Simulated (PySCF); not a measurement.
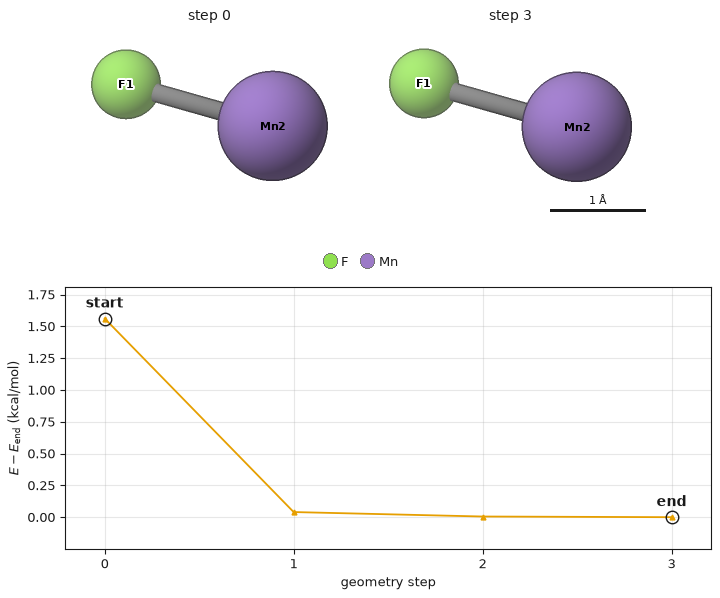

First and last geometry of a relaxation of MnF (multiplicity 7), with the history of the run. The picture is a ball-and-stick view, seen at a tilt.

The start comes from GFN2-xTB. Its atoms were then displaced at random by about 0.03 Å.

The calculation used PBE0-D3(BJ)/def2-SVP geometry optimisation, gas phase (PySCF). 

Question: Read the history and describe the run.

Answer: It converged. The largest moves after the best rigid fit, 0.037 Å, are those of F1 and Mn2. Largest moves by element: Mn 0.037 Å, F 0.037 Å. Among the contacts that change: F1–Mn2 1.740 → 1.814 Å. The energy falls by 1.56 kcal/mol in 3 geometry steps.

```tsv
step	E − E(0), kcal/mol
0	0.00
1	-1.52
2	-1.56
3	-1.56
```

Cost: the PBE0-D3(BJ)/def2-SVP geometry optimisation behind this (2 atoms in its input) needed 8.6 s of wall time on one thread of Intel Xeon Platinum 8259CL, with a peak memory of 0.25 GiB. The host was shared with other jobs, which can slow a run.
